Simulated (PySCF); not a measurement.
C6H7OP

The calculation's input:

```
{"job": {"kind": "nmr", "xc": "PBE0", "basis": "pcSseg-1"}, "charge": 0, "multiplicity": 1}
C      2.959419     0.088563     0.637280
C      2.014684    -0.012681    -0.097446
P      0.670954    -0.162713    -1.251988
O      1.089640    -0.520477    -2.609481
C     -0.315126     1.332936    -0.986053
C     -1.306380     1.094333    -0.139033
C     -1.414794    -0.286112     0.439606
C     -0.570596    -1.232945    -0.414400
H      3.780064     0.176585     1.289427
H     -0.110929     2.273354    -1.468483
H     -2.023943     1.839138     0.173581
H     -1.039270    -0.258924     1.467083
H     -2.458399    -0.605995     0.483648
H     -1.167364    -1.681246    -1.213282
H     -0.112376    -2.035826     0.161972
```

Launched as:

```sh
OMP_NUM_THREADS=1 python probes_run.py task.json out
```

Geometry: GFN2-xTB.

The calculation used PySCF 2.14.0, PBE0/pcSseg-1, SCF density, gas phase, non-relativistic.

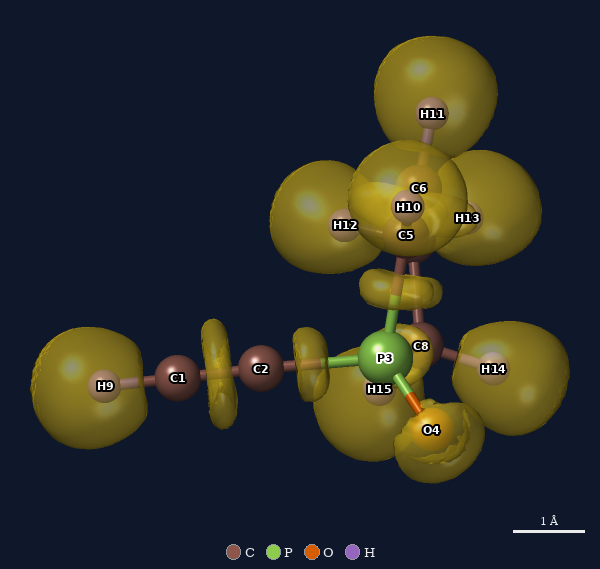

Figure 1. Isosurface of the ELF at 0.85 (yellow), seen at an oblique angle. Only the valence region is drawn (cores and ρ < 0.01 e/Å³ removed).

**Describe the localisation domains.**

At this value the surface marks out four regions between bonded C–C atoms (shared pairs), three regions between bonded C–P atoms (shared pairs), seven regions around hydrogen nuclei and one lobe on O, pointing away from the bonds (lone pairs, which may merge into one lobe).


C–C (1.20 Å): the ELF peaks at about 0.85 between the atoms (a multiple bond). P–O (1.46 Å): the ELF peaks at about 0.80 between the atoms, as expected for a short, strongly polar bond.

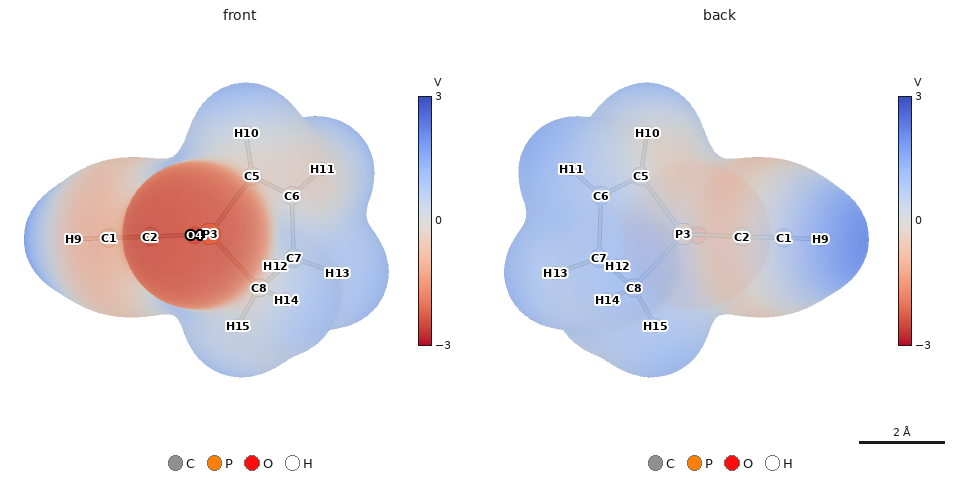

Figure 2. The molecular electrostatic potential painted on the density surface at 0.002 e/bohr³, seen from the front and from behind; the colour scale runs from red (negative) to blue (positive).

**Where is the surface potential most negative and most positive?**

The most negative region (about −2.3 V) lies over O4, the most positive (about +1.9 V) over H9. O4 is a likely acceptor of a hydrogen bond.

**What dipole moment does the calculation give?**

Its dipole moment is 4.84 D.

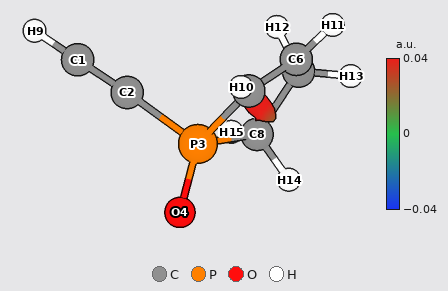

Figure 3. Non-covalent interaction (NCI) plot: the surface where the reduced density gradient is 0.5, for densities under 0.05 a.u., coloured by sign(λ₂)ρ; seen from one side.

**What holds or crowds the atoms apart from the covalent bonds?**

Inside the ring or cage of P3, C5, C6, C7 and C8: steric crowding (red).

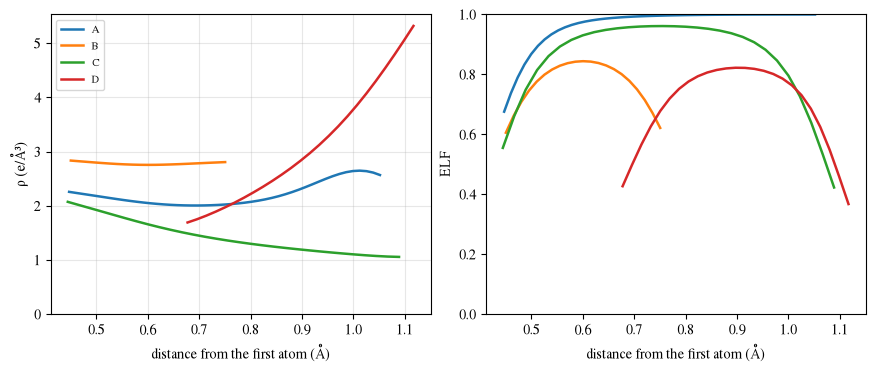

Figure 4. Electron density and ELF along straight lines between neighbouring atoms. The curves leave out the atomic cores.

**Which curve belongs to which contact (C–C, C–H, C–P and P–O)? The first atom named is at distance zero.**

Curve A: C–H (1.05 Å): ρ is about 2.1 e/Å³ halfway; the ELF climbs to about 1 towards the hydrogen, as it does in any bond to H (a covalent bond by its length). Curve B: C–C (1.20 Å): the density is about 2.8 e/Å³ at the midpoint; the ELF peaks at about 0.85 between the atoms: a short, multiple covalent bond. Curve C: C–P (1.78 Å): the density is about 1.2 e/Å³ at the midpoint; the ELF peaks at about 0.95 between the atoms: a covalent bond. Curve D: P–O (1.46 Å): the density is about 1.9 e/Å³ at the midpoint; the ELF peaks at about 0.80 between the atoms, as expected for a short, strongly polar bond.

The PBE0/pcSseg-1 NMR shielding run behind this (15 atoms in its input) took 31 s (wall time) on one thread of Arm Neoverse V1, with a peak memory of 0.81 GiB. The host was shared with other jobs.
